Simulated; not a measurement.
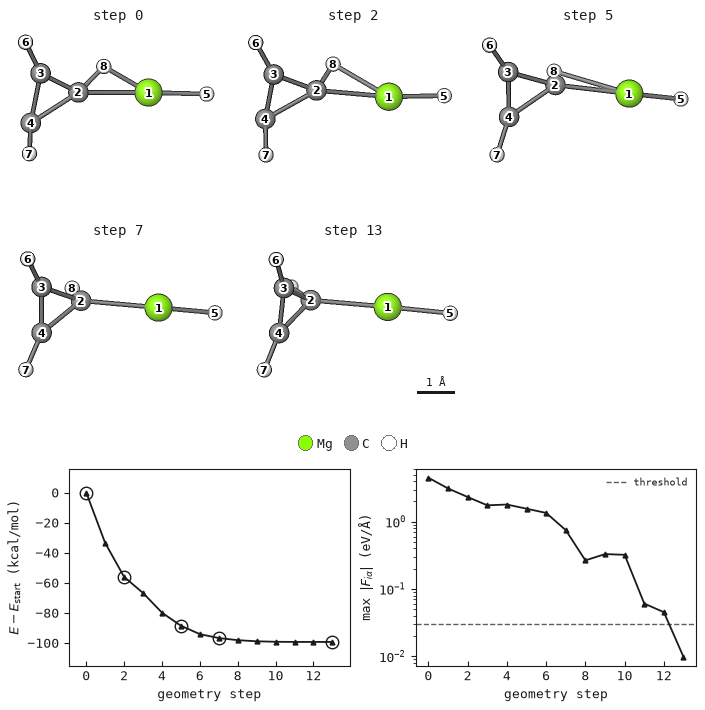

Frames of a relaxation of C$_{3}$H$_{4}$Mg, marked on the history of the run. The picture is a ball-and-stick view, seen at a tilt.



The calculation used an electronic-structure code, RKS PBE-D4/def2-SVP.

The input:
```yaml
crystal:
  periodic: [false, false, false]
  atoms:
    - {symbol: Mg, position_ang: [-0.900898, 1.834462, -0.900367]}
    - {symbol: C, position_ang: [0.033304, 0.284908, 0.037077]}
    - {symbol: C, position_ang: [0.869269, -0.246349, 0.885304]}
    - {symbol: C, position_ang: [0.134754, -1.262399, 0.123893]}
    - {symbol: H, position_ang: [-1.701492, 3.098451, -1.704322]}
    - {symbol: H, position_ang: [1.613950, -0.079760, 1.647901]}
    - {symbol: H, position_ang: [0.626818, -1.807701, -0.682334]}
    - {symbol: H, position_ang: [-0.268566, 1.271932, 0.278445]}
basis:
  gaussian: {orbitals: def2-SVP}
hamiltonian: {xc: pbe, dispersion: d4}
relax: {f_tol: 0.03, max_steps: 250}
```

Launched with:
```bash
dft run in.yaml --threads 2 --pin off --events-out ev --progress --plain --max-ram 4352MiB
```

Q: What happens along the run?

A: The atom that moves furthest after the best rigid fit is H8 (1.67 Å). By element the largest moves are H 1.67 Å, C 0.53 Å, Mg 0.14 Å. Among the contacts that change: Mg1–H8 1.451 → 2.814 Å, C2–C3 1.304 → 1.547 Å, C3–C4 1.467 → 1.304 Å, Mg1–C2 2.038 → 2.116 Å. Bonds break: Mg1–H8 (1.45 → 2.81 Å). Bond angles that change, for instance: Mg1–C2–H8 42.8° → 117.6°, C4–C2–H8 159.0° → 113.4°, Mg1–C2–C3 154.5° → 122.5°. The energy falls by 99.3 kcal/mol in 13 geometry steps. The largest force component goes from 4.5 to 0.0098 eV/Å. From step 0 to 2: H8 moves most (0.39 Å), energy −56.0 kcal/mol. From step 2 to 5: H8 moves most (0.55 Å), energy −32.5 kcal/mol. From step 5 to 7: H8 moves most (0.37 Å), energy −8.18 kcal/mol. From step 7 to 13: H5 moves most (0.53 Å), energy −2.59 kcal/mol.

| step | E − E(0), kcal/mol | largest force component, eV/Å |
| --- | --- | --- |
| 0 | 0.00 | 4.4980 |
| 1 | -33.52 | 3.1131 |
| 2 | -56.04 | 2.3257 |
| 3 | -66.74 | 1.7508 |
| 4 | -79.82 | 1.7983 |
| 5 | -88.51 | 1.5587 |
| 6 | -94.08 | 1.3493 |
| 7 | -96.68 | 0.7495 |
| 8 | -98.09 | 0.2661 |
| 9 | -98.84 | 0.3305 |
| 10 | -99.17 | 0.3222 |
| 11 | -99.26 | 0.0609 |
| 12 | -99.27 | 0.0453 |
| 13 | -99.28 | 0.0098 |

The run behind this (8 atoms in its input) took 19 s (wall time) on 2 threads of Arm Neoverse V2. The host was shared, so the time is rough. The program was a development build.
